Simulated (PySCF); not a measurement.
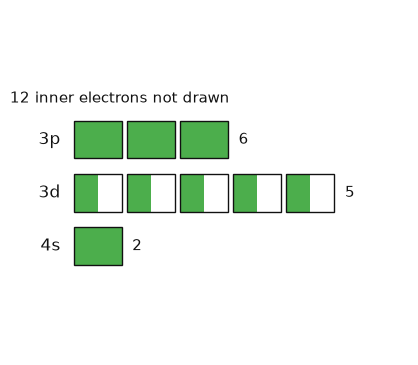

*The outer shells of the nominal configuration: a box for each of the 2l + 1 orbitals, shaded by the share of the shell that is filled, with the electron count at the right.*

Atomic calculation for Fe⁺

Fe⁺, configuration 1s2 2s2 2p6 3s2 3p6 3d5 4s2, multiplicity 6. Computed at this level: unrestricted PBE, aug-cc-pVTZ-DK, spin-free X2C-1e, Gaussian nucleus (PySCF).

### The input
```python
from pyscf import gto, scf, dft, mp, cc
import basis_set_exchange as bse
mol = gto.M(atom="Fe 0 0 0", charge=1, spin=5, symmetry="D2h",
            basis=gto.basis.parse(bse.get_basis("aug-cc-pVTZ-DK", elements=["Fe"], fmt="nwchem")),
            nucmod="G")
mf = dft.UKS(mol, xc="PBE").sfx2c1e()
mf.irrep_nelec = {'Ag': (6, 4), 'B1g': (1, 0), 'B2g': (1, 0), 'B3g': (1, 0), 'B1u': (2, 2), 'B2u': (2, 2), 'B3u': (2, 2)}
mf.kernel()
```

The script is an equivalent of what the driver set up; the driver started from orbitals of its own, so the log can be shorter than this script's would be, and it computed the properties (radii, ⟨L²⟩, response) afterwards. It held the occupations shell by shell, which the script's counts by irreducible representation don't always enforce.

### Log (extracts)
```
damping factor = 0
level_shift factor = 0
DIIS = <class 'pyscf.scf.diis.CDIIS'>
diis_start_cycle = 1
diis_space = 10
diis_damp = 0
SCF conv_tol = 1e-09
SCF conv_tol_grad = None
number electrons alpha = 15  beta = 10
XC functionals = PBE
    J. P. Perdew, K. Burke, and M. Ernzerhof.,  Phys. Rev. Lett. 77, 3865 (1996)
    J. P. Perdew, K. Burke, and M. Ernzerhof.,  Phys. Rev. Lett. 78, 1396 (1997)
    J. P. Perdew, K. Burke, and M. Ernzerhof.,  Phys. Rev. Lett. 77, 3865 (1996)
    J. P. Perdew, K. Burke, and M. Ernzerhof.,  Phys. Rev. Lett. 78, 1396 (1997)
cycle= 1 E= -1271.95141845111  delta_E= -0.0142  |g|= 0.0629  |ddm|=    1
cycle= 2 E= -1271.95113246182  delta_E= 0.000286  |g|= 0.0748  |ddm|= 0.26
cycle= 3 E= -1271.95212229536  delta_E= -0.00099  |g|= 0.00033  |ddm|= 0.134
cycle= 4 E= -1271.95212231277  delta_E= -1.74e-08  |g|= 0.000138  |ddm|= 0.00215
cycle= 5 E= -1271.95212231753  delta_E= -4.76e-09  |g|= 7.03e-06  |ddm|= 0.00021
cycle= 6 E= -1271.95212231754  delta_E= -9.55e-12  |g|= 6.49e-08  |ddm|= 1.34e-05
converged SCF energy = -1271.95212231754  <S^2> = 8.754991  2S+1 = 6.0016634
```

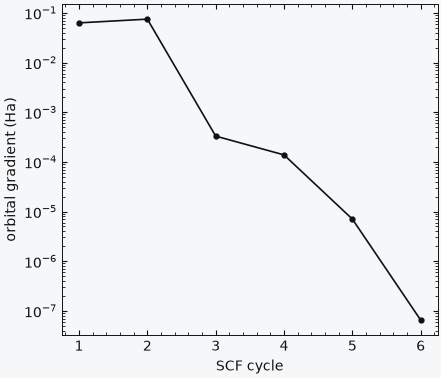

*Convergence: orbital gradient against the SCF cycle.*

The residual falls almost steadily, with no more than small rises or pauses. It goes from 0.063 to 6.5×10⁻⁸ in 6 steps.

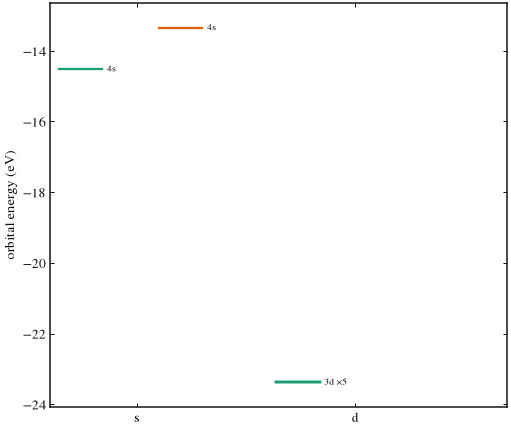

*Orbital energies of the mean field, from the top down to −23.4 eV, by angular momentum, α spin at the left of each column and β at the right; ×n counts the orbitals under one label. Empty levels that the record names by l alone aren't drawn.*

The highest filled orbital is 4s β at −13.4 eV, the lowest empty one d β at −18.2 eV.

### Results in brief

```tsv
quantity	value
outcome	converged
total energy	−1271.9521 hartree
⟨S²⟩	8.755
SCF iterations	6
hardware	1 CPU thread, shared host
CPU time	1.8 s (integrals apart)
```

### Remarks

The driver held the occupations shell by shell, and empty d levels lie below the filled 4s. The script shown fixes the counts by irreducible representation only, so by itself it can fall to another configuration. This is not the ground configuration of the species.
